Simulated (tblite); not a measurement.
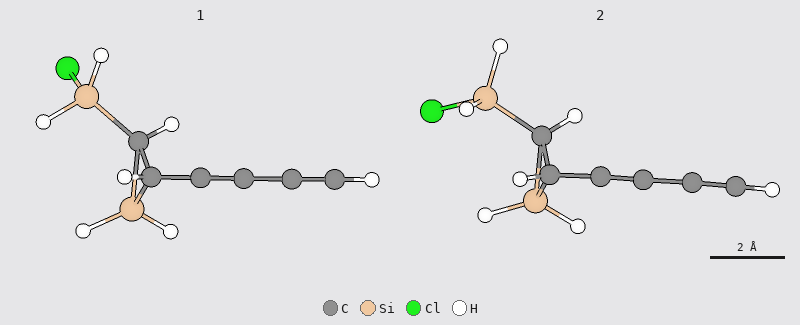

Two geometries of C6H7ClSi2, drawn at one scale. One is the start of a relaxation, the other its converged end. A ball-and-stick model, seen at a tilt.

The calculation used GFN2-xTB geometry optimisation, gas phase (tblite 0.8.0). 

**Which geometry has the lower energy?**

Structure 1 is the relaxed one. The Cl atom moves most after the best rigid fit: 1.55 Å. By element the largest moves are Cl 1.55 Å, H 1.09 Å, Si 0.28 Å, C 0.24 Å. Among the contacts that change: Cl–Si 2.094 → 2.024 Å, C–C 1.468 → 1.411 Å, C–C 1.397 → 1.356 Å, C–Si 1.869 → 1.906 Å. Bond angles that change, for instance: Si–C–Si 119.3° → 126.1°, C–C–H 117.9° → 111.9°, C–Si–H 112.5° → 117.4°. Among other motions, torsion angles change about C–Si by about 50°. Over 139 geometry steps the energy falls by 0.476 eV. The run took 2.5 s on 1 thread of Arm Neoverse N1, with other jobs on the host.
